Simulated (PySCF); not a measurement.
C$_{4}$H$_{11}$GaO (Ga(THF)H3)

Input file:

```
{"job": {"kind": "uv", "xc": "PBE0", "basis": "def2-SVPD", "ip": false, "nstates": 15}, "charge": 0, "multiplicity": 1}
Ga     0.208181     0.363700    -2.397059
O      0.425104     0.738644    -0.314389
C      1.233193    -0.182842     0.427105
C      0.261928    -1.009891     1.284160
C     -1.110729    -0.365399     1.029505
C     -0.748773     0.993472     0.456915
H      1.938557     0.397044     1.044166
H      1.808338    -0.772292    -0.299269
H      0.266436    -2.069133     0.994259
H      0.543332    -0.955902     2.345637
H     -1.674242    -0.940534     0.280622
H     -1.727992    -0.289595     1.935504
H     -1.499527     1.432451    -0.212778
H     -0.499661     1.724989     1.246275
H      1.729225     0.498139    -2.794006
H     -0.799503     1.540293    -2.704417
H     -0.382417    -1.103754    -2.261979
```

Command:

```sh
OMP_NUM_THREADS=1 python probes_run.py task.json out
```

Geometry: PBE0-D3(BJ)/def2-SVP.

All numbers below come from PBE0/def2-SVPD, SCF density, gas phase (PySCF).

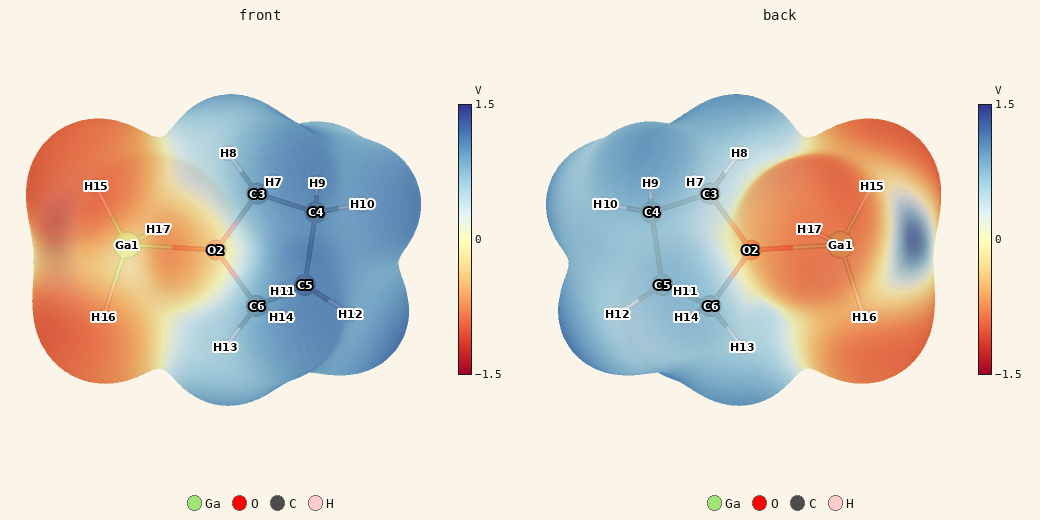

Figure 1. The electrostatic potential painted on the density surface at 0.002 e/bohr³, seen from the front and from behind; the colour scale runs from red (negative) to blue (positive).

Describe the electrostatic potential map.

The most negative region (about −1.0 V) lies over H15 and H16, the most positive (about +1.2 V) over the C, Ga and H atoms.

What dipole moment does the calculation give?

Its dipole moment is 4.64 D.

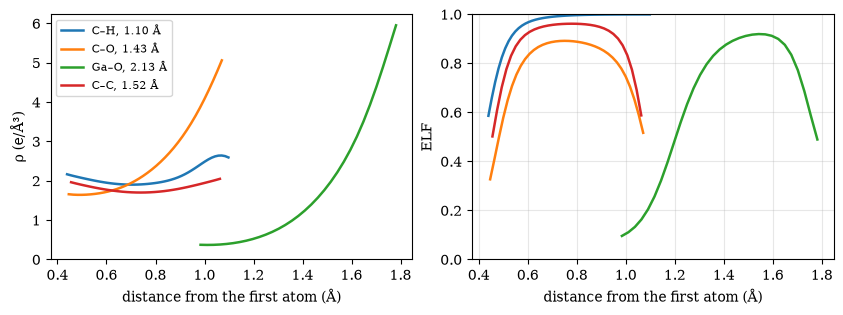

Figure 2. Total electron density and ELF along straight lines between neighbouring atoms. The curves leave out the atomic cores.

Compare the contacts.

C–H (1.10 Å): ρ is about 2 e/Å³ halfway; the ELF climbs to about 1 towards the hydrogen, as it does in any bond to H: an ordinary covalent bond to hydrogen.
C–O (1.43 Å): ρ is about 2 e/Å³ halfway, with its minimum of 1.6 e/Å³ about 0.5 Å from C; the ELF peaks at about 0.90 between the atoms; a polar covalent bond.
Ga–O (2.13 Å): ρ at the midpoint is about 0.38 e/Å³; the ELF peaks at about 0.90 in the valence shell of O, 0.6 Å from its nucleus, and is about 0.15 at the midpoint.
C–C (1.52 Å): ρ is about 1.7 e/Å³ halfway; the ELF peaks at about 0.95 between the atoms (localised, covalent bonding).

The TDDFT PBE0/def2-SVPD run behind this (17 atoms in its input) needed 2.5 min of wall time on one thread of Intel Xeon at 2.5 GHz, with a peak memory of 1 GiB. The host was shared with other jobs, which can slow a run.
